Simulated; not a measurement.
CS$_{2}$: several calculations on one system

**1. Relaxation**

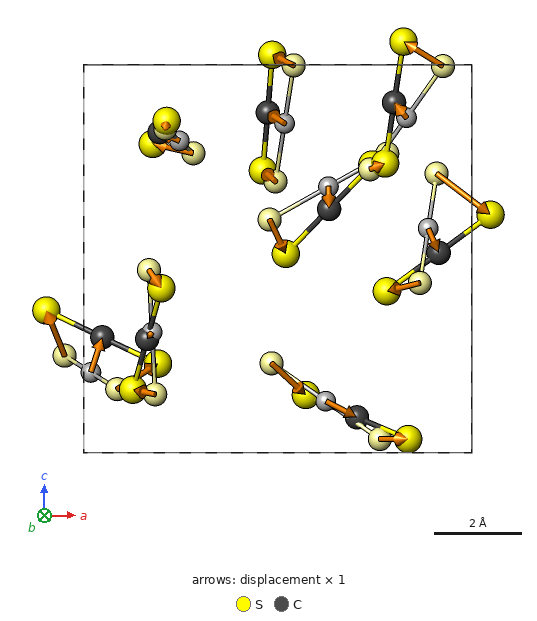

A relaxation of an amorphous cell of composition CS2. The starting structure is drawn faded, the final one solid; orange arrows show the displacements, at their true length.

Style: ball-and-stick. Shown: the cell of the calculation, along the b axis.

The cell holds 8 CS2. The run prepares the start of a later molecular dynamics calculation, from a guessed geometry.

These are results of DFT r2SCAN-D3(BJ), scalar-relativistic, plane waves, PAW, not measurements. (plane-wave cutoff 500 eV; k-point mesh 1 × 1 × 1; occupations fermi dirac; smearing width 0.02 eV; no spin polarisation; atoms relaxed in a fixed cell; force threshold 0.3 eV/Å; at most 15 steps)

### Atoms of which element are displaced furthest, and by how much?

Sulfur: up to 1.63 Å, against 0.85 Å for carbon.

### What did the optimiser do to the structure, and how much energy did it gain?

Over 12 accepted moves (15 points after the start) the energy falls by 163 meV per atom. The largest force component left free by the constraints goes from 2.4 to 0.14 eV/Å. 3 steps only repeated the SCF at the same geometry. The forces were under the threshold at step 7 (counted from 0), but the run went on from there. The atom that moves furthest is an S atom (1.63 Å along [3 −1 −2]). Largest moves by element: S 1.63 Å, C 0.85 Å. The cell stays as it was. Among the contacts that change: S–S 2.813 → 3.844 Å, C–S 2.446 → 3.474 Å, S–S 2.840 → 3.836 Å, S–S 2.754 → 3.516 Å. The run took 4.4 min on 2 threads of Arm Neoverse V1, with other jobs on the host, peak memory 1.2 GiB.

Limits of the set-up: the program's low-accuracy preset was used.

**2. Dynamics**

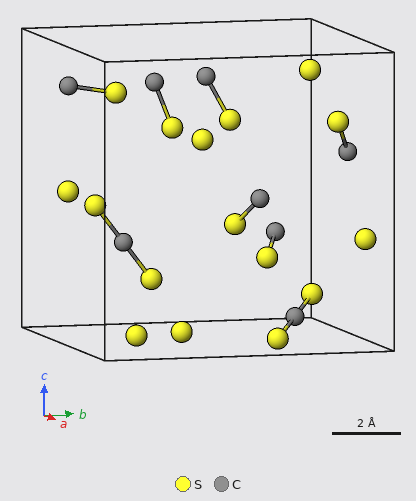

Starting frame of a dynamics run of a periodic cell with 8 CS2 at 1.405 g/cm³. Style: ball-and-stick. Shown: the simulation cell, slightly off an axis.

These are results of DFT r2SCAN-D3(BJ), scalar-relativistic, plane waves, PAW, not measurements.

Input file:
```yaml
accuracy: low
crystal:
  lattice:
    - [8.962809, 0.0, 0.0]
    - [0.0, 8.962809, 0.0]
    - [0.0, 0.0, 8.962809]
  atoms:
    - { symbol: S, position: [0.8362636, 0.64471275, 0.0352473] }
    - { symbol: C, position: [0.70440059, 0.74210719, 0.09134547] }
    - { symbol: S, position: [0.57252516, 0.83870875, 0.14901411] }
    - { symbol: S, position: [0.19989145, 0.19625464, 0.42402314] }
    - { symbol: C, position: [0.16344439, 0.30408871, 0.29327438] }
    - { symbol: S, position: [0.12677389, 0.41142188, 0.16247895] }
    - { symbol: S, position: [1.04868503, 0.61062852, 0.61366698] }
    - { symbol: C, position: [0.91510555, 0.56039478, 0.51530329] }
    - { symbol: S, position: [0.78125114, 0.51273047, 0.41635136] }
    - { symbol: S, position: [0.52083377, 1.01016233, 0.51270355] }
    - { symbol: C, position: [0.63248569, 0.94516282, 0.62842968] }
    - { symbol: S, position: [0.74379356, 0.87981237, 0.7430756] }
    - { symbol: S, position: [0.48585709, 0.41309038, 1.02579324] }
    - { symbol: C, position: [0.47438726, 0.50044316, 0.87710223] }
    - { symbol: S, position: [0.46162669, 0.58716203, 0.72746972] }
    - { symbol: S, position: [-0.09630689, 0.92845911, 0.36668771] }
    - { symbol: C, position: [0.04772419, 0.86281789, 0.29760005] }
    - { symbol: S, position: [0.19140994, 0.79345923, 0.22962774] }
    - { symbol: S, position: [0.2136813, -0.06485295, 0.85539363] }
    - { symbol: C, position: [0.19566199, 0.10494627, 0.82656438] }
    - { symbol: S, position: [0.17779005, 0.27419725, 0.79611321] }
    - { symbol: S, position: [0.82417537, 0.15964623, 1.05983512] }
    - { symbol: C, position: [0.79994777, 0.22883771, 0.90296199] }
    - { symbol: S, position: [0.7769228, 0.29691598, 0.74571186] }
basis:
  ecutwfc: 500.0
kpoints:
  mp_grid: { grid: [1, 1, 1] }
hamiltonian:
  xc: r2scan
  dispersion: d3bj
scf:
  occupations: { method: fermi_dirac, width: 0.02 }
  lower_state_search: "off"
md:
  timestep: 1.5
  n_steps: 40
  ensemble: nvt_langevin
  temperature: 700.0
  initial_velocities: maxwell_boltzmann
  seed: 195073
  friction: 0.02
```

Launched with:
```bash
dft run input.yaml --threads 2 --pin off --max-ram 5120MiB --backend cpu --events-out ev --progress --plain --runs-dir out
```

Question: What does the trajectory do?

Answer: The mean temperature in the second half is 631 K (standard deviation 77 K). The potential energy still changes at the end, so equilibrium isn't shown. The potential energy in the second half lies on average 38.5 meV per atom above the first frame. In the second half of the run the atoms are, in the root-mean-square, this far from where they began (common drift taken out): S 0.21 Å, C 0.19 Å. The heavy atoms stay within a fraction of a molecule's size of their starting places; so short a run doesn't tell a liquid from a solid.

Along the run (each row but the first and the last is the mean over the interval that it begins):

| time (fs) | potential energy (meV/atom) | T (K) |
| --- | --- | --- |
| 0.0 | 0.0 | 671 |
| 9.0 | 38.0 | 514 |
| 18.0 | 44.0 | 516 |
| 27.0 | 39.8 | 591 |
| 36.0 | 31.8 | 713 |
| 45.0 | 38.4 | 630 |
| 54.0 | 34.9 | 662 |

The paths of the atoms, magnified 2 times:

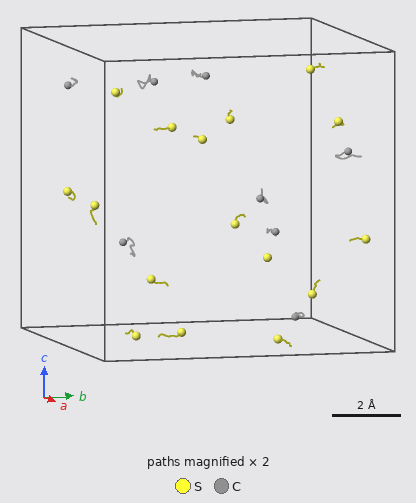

Limits of the set-up: the program's low-accuracy preset was used.

Cost: 13 min on 2 threads of Arm Neoverse V1 (shared host), peak memory 1.3 GiB.

**3. Dynamics**

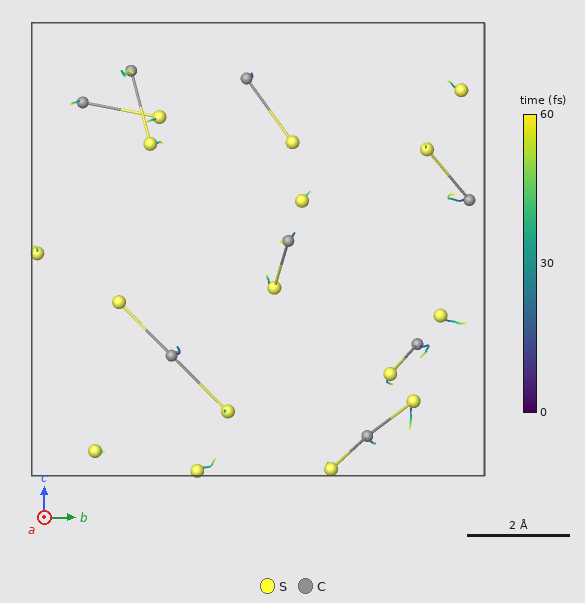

Molecular dynamics of a periodic cell with 8 CS2 at 1.405 g/cm³, 60 fs long. It starts from the last geometry of an earlier run, with fresh velocities. Lines trace each atom's path, coloured by time; spheres stand at the starting positions. Seen along the a axis in the simulation cell.

The calculation used DFT r2SCAN-D3(BJ), scalar-relativistic, plane waves, PAW. Set-up: plane-wave cutoff 500 eV; k-point mesh 1 × 1 × 1; Fermi-Dirac smearing 0.02 eV; low-accuracy preset; constant energy (NVE); velocities drawn for 700 K; time step 1 fs.

Describe the motion.

Root-mean-square distances from the starting positions over the second half, with the common drift of all atoms taken out: C 0.29 Å, S 0.27 Å. The heavy atoms stay within a fraction of a molecule's size of their starting places; so short a run doesn't tell a liquid from a solid. The mean temperature in the second half is 691 K (standard deviation 61 K). The potential energy in the second half lies on average 1.0 meV per atom above the first frame. The total energy stays between −0.34 and 0.15 meV per atom of its start. A straight-line fit has a slope that amounts to −0.032 meV per atom over 60 fs (under 0.1 % of the mean kinetic energy), and the ripple about it is 2.0 % of the kinetic energy's fluctuation. With a drift under 2 % and a ripple under 7 %, the integration is accurate.

Limits of the set-up: the program's low-accuracy preset was used.
